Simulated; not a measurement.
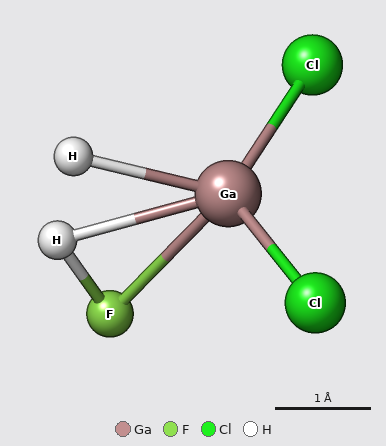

Starting structure of GaH2Cl2F. Style: ball-and-stick. Shown from a free direction.

The reaction that was planned forms Ga1–H6, F2–H5 and breaks Ga1–F2, H5–H6 (atoms numbered from 1 in input order).

These are results of RKS PBE0-D4/def2-SVP, not measurements.

Input
```yaml
crystal:
  periodic: [false, false, false]
  atoms:
    - {symbol: Ga, position_ang: [-0.184800, -0.414600, -0.298800]}
    - {symbol: F, position_ang: [0.980400, 1.314200, 0.054000]}
    - {symbol: Cl, position_ang: [1.094800, -2.032900, -0.394700]}
    - {symbol: Cl, position_ang: [-1.688300, 0.085000, -1.625600]}
    - {symbol: H, position_ang: [0.298800, 0.943400, 0.958000]}
    - {symbol: H, position_ang: [-0.500900, 0.104900, 1.307100]}
basis:
  gaussian: {orbitals: def2-SVP}
hamiltonian: {xc: pbe0, dispersion: d4}
relax: {f_tol: 0.04, max_steps: 150, escape_saddle: false, constraints: [{distance: [0, 5]}, {distance: [1, 4]}, {distance: [0, 1]}, {distance: [4, 5]}]}
```

Command:
```bash
dft run in.yaml --threads 4 --pin off --events-out ev --progress --plain --max-ram 9574MiB
```

Question: What does the optimiser find from here?

Answer: Over 2 geometry steps the energy falls by 7.12 kJ/mol. The largest force component left free by the constraints goes from 0.94 to 0.014 eV/Å. Cl3 moves most after the best rigid fit: 0.075 Å. By element the largest moves are Cl 0.075 Å, H 0.047 Å, Ga 0.035 Å, F 0.024 Å. Near-neighbour distances that change, for instance: Ga1–Cl3 2.065 → 2.125 Å, Ga1–H5 1.912 → 1.929 Å. Among the angles between lasting bonds that change: Cl3–Ga1–Cl4 127.6° → 122.8°, Cl3–Ga1–H6 113.2° → 115.7°, Cl4–Ga1–H6 113.2° → 115.5°. The run took 14 s on 4 threads of Intel Xeon @ 2.50GHz (shared host).

The structure at the end:

```xyz
6

Ga   -0.1868   -0.4003   -0.2673
F     0.9810    1.3292    0.0733
Cl    1.0938   -2.0863   -0.4478
Cl   -1.7051    0.0471   -1.6847
H     0.3083    0.9753    0.9907
H    -0.4911    0.1349    1.3358
```

After the run, drawn alike:

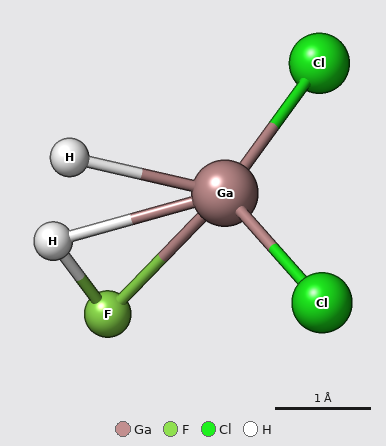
